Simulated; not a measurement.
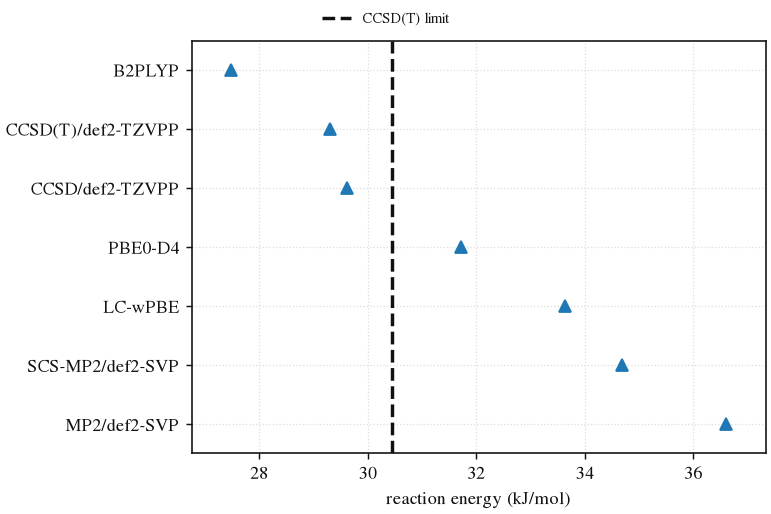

Electronic reaction energy of CH₈ClNSi₂ (NC[SiH2][SiH2]Cl) + H₂Se ([SeH2]) → CH₅NSe (NC[SeH]) + Si₂H₅Cl ([SiH3][SiH2]Cl) (SMILES in brackets) at several levels (functionals in def2-TZVPP unless a basis is named), isolated molecules at PBE0-D4 triple-zeta geometries, minima by their frequencies, no zero-point or thermal terms. The line is frozen-core CCSD(T) at the basis limit (MP2 extrapolated from triple and quadruple zeta, plus CCSD(T) less MP2 in a smaller set). B2PLYP holds a correlation term that converges slowly with the basis, so part of the distance to the limit is basis error. No dispersion term is added to B2PLYP and LC-wPBE. The distance of CCSD(T)/def2-TZVPP, CCSD/def2-TZVPP, SCS-MP2/def2-SVP and MP2/def2-SVP to the limit includes basis error.

**What range do the values span, the line included?**

From 27.5 kJ/mol (B2PLYP) to 36.6 kJ/mol (MP2/def2-SVP).

**Which level comes closest to the line (CCSD(T) limit), and which misses most?**

Closest CCSD/def2-TZVPP (29.6 kJ/mol), against 30.4 kJ/mol; farthest MP2/def2-SVP (36.6 kJ/mol).

Note: no scalar relativity up to krypton; outer-core shells are correlated without core-valence functions, which makes the correlated values less sure; one conformer of each flexible molecule.
